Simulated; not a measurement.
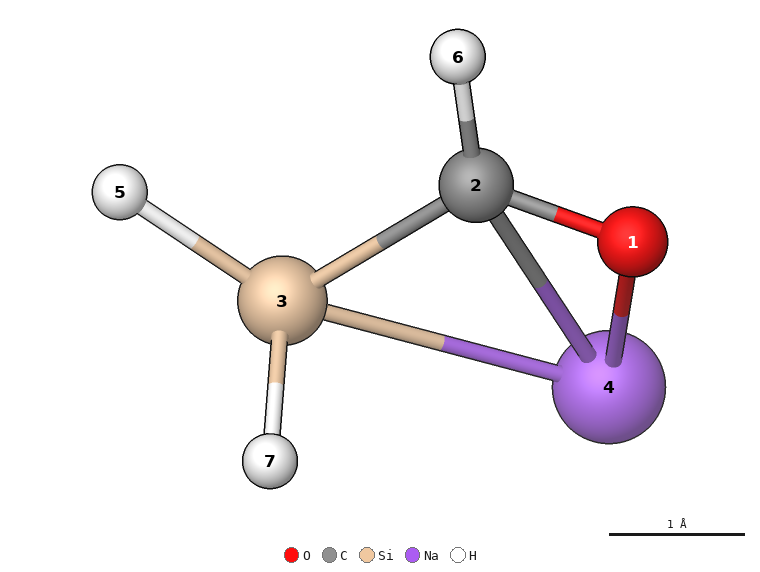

The view is orthographic, and the bar gives the scale. The computed structure is the end point of a PBE0-D4/def2-TZVP optimisation. No frequency run is at hand to confirm it as a minimum.

Write Cartesian coordinates in Å in the frame of the picture: x to the right, y up, z towards the viewer, origin at the mean of the atomic positions.

```xyz
7
CH3NaOSi
O    1.68   0.14   0.36
C    0.52   0.56   0.44
Si  -0.92  -0.30  -0.49
Na   1.50  -0.94  -1.61
H   -2.13   0.51  -0.12
H    0.38   1.52   0.99
H   -1.02  -1.49   0.43
```

Time and hardware: the PBE0-D4/def2-TZVP run behind this (7 atoms in its input) took 49 s on 2 threads of Arm Neoverse V2. The host was shared, and the program was a development build.
